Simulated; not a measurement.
A series of calculations on BH3O

Part 1: Relaxation

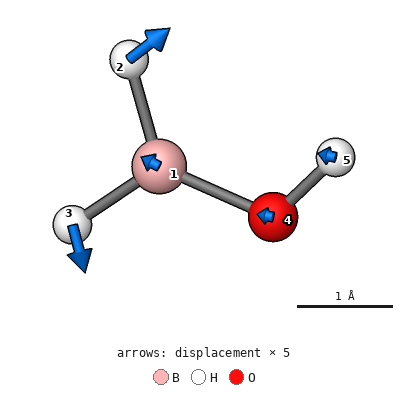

A relaxation of BH₃O. The starting structure is drawn; blue arrows show the displacements, 5 times their true length. The two geometries are superimposed by the best rigid fit.

The picture is a ball-and-stick view, seen at a tilt.

The run was meant to prepare an end point of a later path (reaction) calculation, from a guessed geometry; whether the relaxed structure still is that end point isn't judged here.

Theory: RKS B3LYP-D4/def2-TZVP. Settings: no spin polarisation; force threshold 0.03 eV/Å; at most 50 steps.

### Which element moves most?

Hydrogen: up to 0.12 Å, against 0.05 Å for boron.

### What happened in the run?

The largest move after the best rigid fit is that of H2, 0.12 Å. Largest moves by element: H 0.12 Å, B 0.05 Å, O 0.04 Å. Among the contacts that change: B1–H2 1.174 → 1.197 Å, B1–H3 1.171 → 1.192 Å, B1–O4 1.341 → 1.351 Å. Bond angles that change, for instance: H2–B1–H3 108.8° → 122.5°, H3–B1–O4 124.1° → 116.8°, H2–B1–O4 127.1° → 120.7°. The energy falls by 2.99 kcal/mol in 5 accepted moves (6 points after the start). The largest force component goes from 1 to 0.0029 eV/Å. The line search rejected the trial step at point 2 of the run, counted from 0. Cost: 4.9 s on 1 thread of Intel(R) Xeon(R) 6975P-C (Granite Rapids), on a shared host, peak memory 0.13 GiB.

Part 2: Relaxation

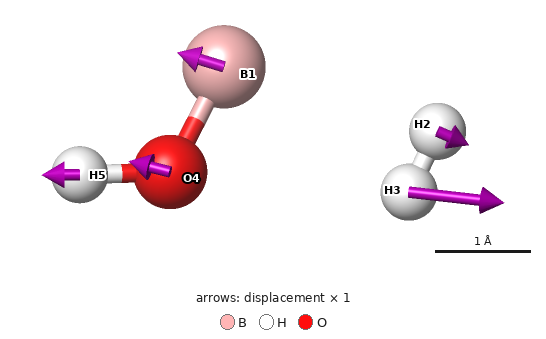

A relaxation of BH$_{3}$O. The starting structure is drawn; purple arrows show the displacements, at their true length. The two geometries are superimposed by the best rigid fit.

A ball-and-stick model, seen at a tilt.

The run was meant to prepare an end point of a later path (reaction) calculation, from a guessed geometry; whether the relaxed structure still is that end point isn't judged here.

These are results of RKS B3LYP-D4/def2-TZVP, not measurements.

The input:
```yaml
crystal:
  periodic: [false, false, false]
  atoms:
    - { symbol: B, position_ang: [-0.822304, 0.570389, 0.201039] }
    - { symbol: H, position_ang: [1.412781, 0.137191, 0.946843] }
    - { symbol: H, position_ang: [1.410004, -0.29486, 0.386817] }
    - { symbol: O, position_ang: [-0.921884, -0.481294, -0.563667] }
    - { symbol: H, position_ang: [-1.787497, -0.778126, -0.877432] }
basis:
  gaussian: { orbitals: def2-TZVP }
hamiltonian:
  xc: b3lyp
  dispersion: d4
relax:
  f_tol: 0.03
  max_steps: 50
```

Launched with:
```bash
dft run input.yaml --threads 1 --pin off --max-ram 2048MiB --backend cpu --events-out ev --progress --plain --runs-dir out
```

Which element moves most?

Hydrogen: up to 1.02 Å, against 0.52 Å for boron.

What did the optimiser do to the structure, and how much energy did it gain?

The energy falls by 20.1 kJ/mol in 14 accepted moves (17 points after the start). Largest force component: 1.1 eV/Å at the start, 0.03 eV/Å at the end. The line search rejected the trial steps at points 8, 10, 16 of the run, counted from 0. The forces were under the threshold at step 6 (counted from 0), but the run went on from there. H3 moves most after the best rigid fit: 1.02 Å. Largest moves by element: H 1.02 Å, B 0.52 Å, O 0.46 Å. Near-neighbour distances that change, for instance: H2–H3 0.707 → 0.745 Å, B1–O4 1.304 → 1.295 Å. Bond angles that change, for instance: B1–O4–H5 120.4° → 125.3°. Cost: 10 s on 1 thread of Intel(R) Xeon(R) 6975P-C (Granite Rapids), on a shared host, peak memory 0.13 GiB.

Limits of the set-up: the start holds two separate molecules, 2.4 Å apart at their closest, whose relative position is a soft coordinate.

Part 3: Path

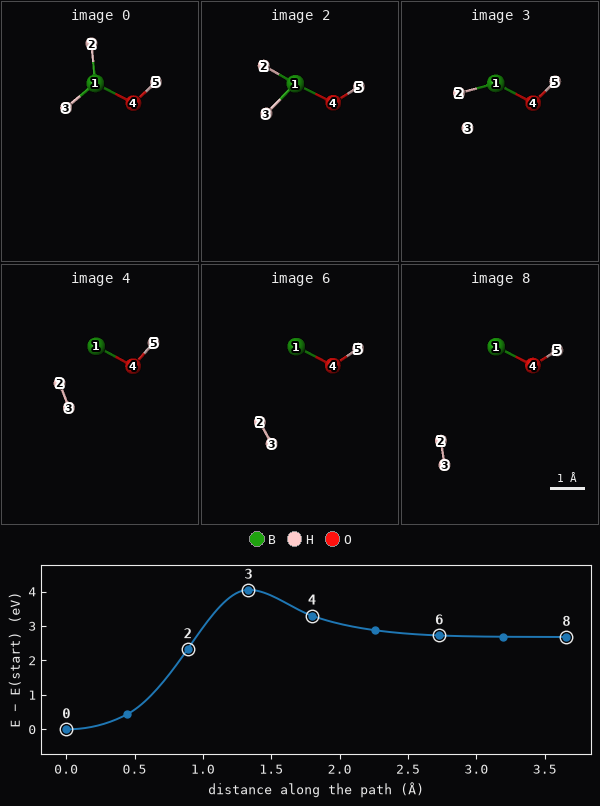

NEB run on BH3O. Images are numbered from 0 (start) to 8 (end). Style: ball-and-stick. Shown at a tilt.

Level of theory: RKS B3LYP-D4/def2-TZVP.

The input:
```yaml
crystal:
  periodic: [false, false, false]
  atoms:
    - { symbol: B, position_ang: [0.261351, -0.077738, 0.116009] }
    - { symbol: H, position_ang: [0.159872, -0.194861, 1.303292] }
    - { symbol: H, position_ang: [1.287798, 0.216038, -0.41393] }
    - { symbol: O, position_ang: [-0.804679, -0.277649, -0.689856] }
    - { symbol: H, position_ang: [-1.613241, -0.512491, -0.221915] }
basis:
  gaussian: { orbitals: def2-TZVP }
hamiltonian:
  xc: b3lyp
  dispersion: d4
neb:
  order_check: false
  images: 7
  f_tol: 0.05
  max_iterations: 60
  final_atoms:
    - { symbol: B, position_ang: [-1.36048223, -0.26787265, 0.73308784] }
    - { symbol: H, position_ang: [1.86026869, 0.22305404, 0.7249322] }
    - { symbol: H, position_ang: [2.42111464, 0.27630295, 0.23765287] }
    - { symbol: O, position_ang: [-1.44876297, -0.33951247, -0.55673203] }
    - { symbol: H, position_ang: [-2.18103713, -0.73867287, -1.04534088] }
  initial_path:
    images:
      - { positions_ang: [[0.261351, -0.077738, 0.116009], [0.159872, -0.194861, 1.303292], [1.287798, 0.216038, -0.41393], [-0.804679, -0.277649, -0.689856], [-1.613241, -0.512491, -0.221915]] }
      - { positions_ang: [[0.1970438, -0.05954759, 0.08450527], [0.33588532, -0.13402402, 1.24769098], [1.30983874, 0.15641611, -0.25715185], [-0.90620796, -0.21437815, -0.69872704], [-1.64545891, -0.59516735, -0.28271736]] }
      - { positions_ang: [[0.1327366, -0.04135719, 0.05300154], [0.51189863, -0.07318703, 1.19208996], [1.33187949, 0.09679422, -0.1003737], [-1.00773692, -0.1511073, -0.70759808], [-1.67767681, -0.67784371, -0.34351972]] }
      - { positions_ang: [[0.06842941, -0.02316678, 0.02149781], [0.68791195, -0.01235005, 1.13648894], [1.35392023, 0.03717233, 0.05640445], [-1.10926587, -0.08783645, -0.71646912], [-1.70989472, -0.76052006, -0.40432208]] }
      - { positions_ang: [[0.00412221, -0.00497637, -0.01000593], [0.86392527, 0.04848694, 1.08088792], [1.37596098, -0.02244955, 0.2131826], [-1.21079483, -0.0245656, -0.72534016], [-1.74211262, -0.84319641, -0.46512444]] }
      - { positions_ang: [[-0.3370289, -0.07070044, 0.17576751], [1.11301112, 0.09212872, 0.99189899], [1.6372494, 0.05223857, 0.21930016], [-1.27028687, -0.10330231, -0.68318812], [-1.85184375, -0.81706553, -0.61017855]] }
      - { positions_ang: [[-0.67818001, -0.13642451, 0.36154096], [1.36209698, 0.13577049, 0.90291006], [1.89853781, 0.1269267, 0.22541773], [-1.3297789, -0.18203903, -0.64103609], [-1.96157488, -0.79093464, -0.75523266]] }
      - { positions_ang: [[-1.01933112, -0.20214858, 0.5473144], [1.61118283, 0.17941227, 0.81392113], [2.15982623, 0.20161482, 0.2315353], [-1.38927093, -0.26077575, -0.59888406], [-2.071306, -0.76480376, -0.90028677]] }
      - { positions_ang: [[-1.36048223, -0.26787265, 0.73308784], [1.86026869, 0.22305404, 0.7249322], [2.42111464, 0.27630295, 0.23765287], [-1.44876297, -0.33951247, -0.55673203], [-2.18103713, -0.73867287, -1.04534088]] }
```

Run as
```bash
dft run input.yaml --threads 1 --pin off --max-ram 2048MiB --backend cpu --events-out ev --progress --plain --runs-dir out
```

Question: What happens along the path, and what is the barrier?

Answer: Forward barrier 4.05 eV, backward barrier 1.37 eV, with image 3 at the top; the reaction energy is +2.68 eV. Breaking: B1–H2 (1.20 → 1.23 at the top → 3.26 Å), B1–H3 (1.19 → 1.62 at the top → 3.85 Å). Forming: H2–H3 (2.10 → 1.07 at the top → 0.74 Å). The band converged in 16 iterations. The largest component of the band force went from 5.9 to 0.049 eV/Å. The climbing image converged on the top of the path. Its vibrational analysis gives one imaginary mode (1445i cm⁻¹), as a transition state must have.

The run took 64 s on 1 thread of Intel(R) Xeon(R) 6975P-C (Granite Rapids), with other jobs on the host, peak memory 0.13 GiB.
